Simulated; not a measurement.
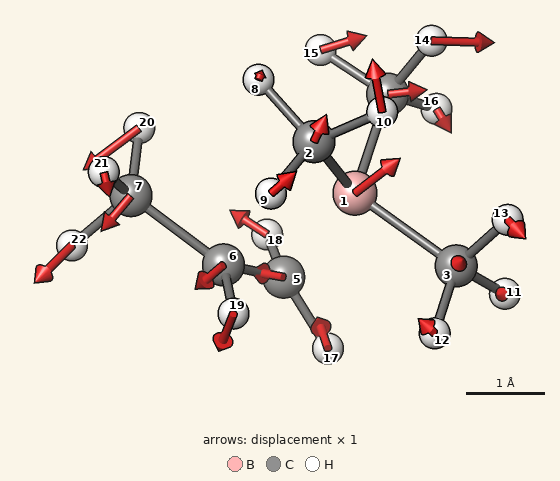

A relaxation of C6H15B (started from a transition state, displaced along its imaginary mode). The starting structure is drawn; red arrows show the displacements, at their true length. The two geometries are superimposed by the best rigid fit.

The picture is a ball-and-stick view, seen face on.

All numbers below come from RKS PBE0-D4/def2-TZVP. Settings: force threshold 0.005 eV/Å; at most 200 steps.

Q: What happened in the run?

A: Over 34 accepted moves (37 points after the start) the energy falls by 0.924 eV. The largest force component goes from 3 to 0.002 eV/Å. The line search rejected the trial steps at points 26, 34, 36 of the run, counted from 0. The forces were under the threshold at step 33 (counted from 0), but the run went on from there. An H atom moves most after the best rigid fit: 0.93 Å. By element the largest moves are H 0.93 Å, B 0.83 Å, C 0.62 Å. Some distances before and after: B–C 1.950 → 3.295 Å, B–C 1.863 → 3.121 Å, B–C 1.667 → 1.572 Å, C–H 1.124 → 1.093 Å. Among the angles between lasting bonds that change: C–B–C 104.2° → 119.3°, C–B–C 109.0° → 119.7°, C–C–H 101.0° → 110.9°. Among other motions, groups turn about C–C by about 30°. The run took about 100 s of wall time on a shared GPU.

Hardware: one NVIDIA H100 GPU, with 4 threads of AMD EPYC 7R13. The host and GPU were shared with other jobs. The program was a development build.
